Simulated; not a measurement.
Be$_{2}$Sb$_{3}$P

```yaml
crystal:
  lattice:
    - [-6.96773, 0.00000, 0.72887]
    - [0.00000, 3.63839, 0.00000]
    - [1.60313, 0.00000, -10.09610]
  atoms:
    - { symbol: Be, position: [0.90695, 0.50000, 0.63143] }
    - { symbol: Be, position: [0.40695, 0.00000, 0.63143] }
    - { symbol: Be, position: [0.63565, 0.00000, 0.27648] }
    - { symbol: Be, position: [0.13565, 0.50000, 0.27648] }
    - { symbol: Sb, position: [0.67243, 0.00000, 0.52545] }
    - { symbol: Sb, position: [0.17243, 0.50000, 0.52545] }
    - { symbol: Sb, position: [0.86984, 0.50000, 0.01791] }
    - { symbol: Sb, position: [0.36984, 0.00000, 0.01791] }
    - { symbol: Sb, position: [0.98534, 0.00000, 0.81366] }
    - { symbol: Sb, position: [0.48534, 0.50000, 0.81366] }
    - { symbol: P, position: [0.92979, 0.00000, 0.23036] }
    - { symbol: P, position: [0.42979, 0.50000, 0.23036] }
```

Space group Cm; a cell that goes back to a database of computed crystals (as listed there, or changed since), not necessarily the ambient phase; started from the Hg2I3Br-8 prototype, which need not be the ambient phase.

All numbers below come from DFT, r2SCAN+rVV10, plane waves, PAW.

What can the converged valence pseudo-density and electron localisation function tell about the bonding?

Be–P (2.23 Å): ρ at the midpoint is about 0.54 e/Å³; the ELF peaks at about 0.95 between the atoms.
Sb–Sb (2.95 Å): ρ is about 0.32 e/Å³ halfway; the ELF peaks at about 0.60 between the atoms.
Be–Sb (2.49 Å): ρ at the midpoint is about 0.42 e/Å³; the ELF peaks at about 0.85 between the atoms.

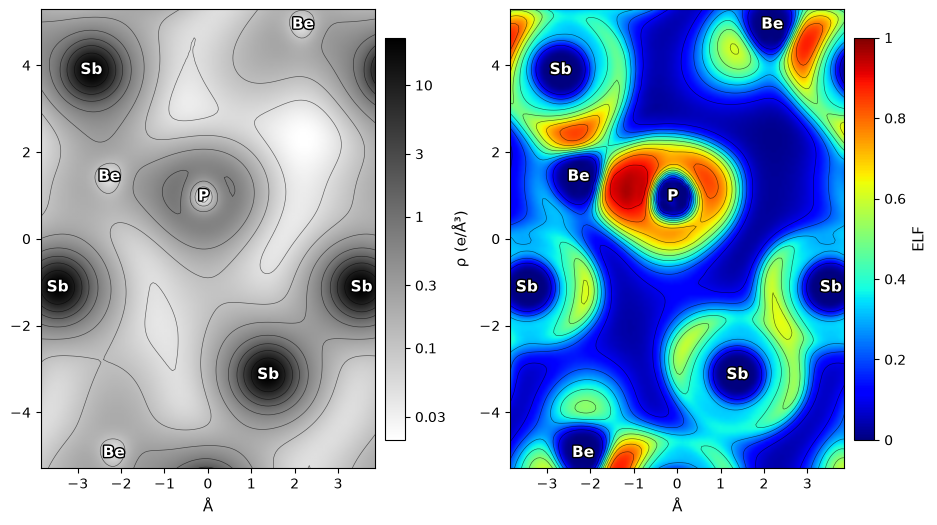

Computed valence pseudo-density and electron localisation function on the (010) plane of the conventional cell, in this order. 

The density is the valence pseudo-density of a PAW calculation; it isn't the true density close to the nuclei.

The r2SCAN+rVV10 single point behind this (6 atoms in its input) needed 67 s of wall time on 2 threads of AMD EPYC 7R13 (Zen 3), with a peak memory of 1.1 GiB. The command was `dft run input.yaml --threads 2 --pin off --max-ram 29491MiB --backend cpu --events-out ev --progress --plain --runs-dir out`. The host was shared, and the program was a development build.
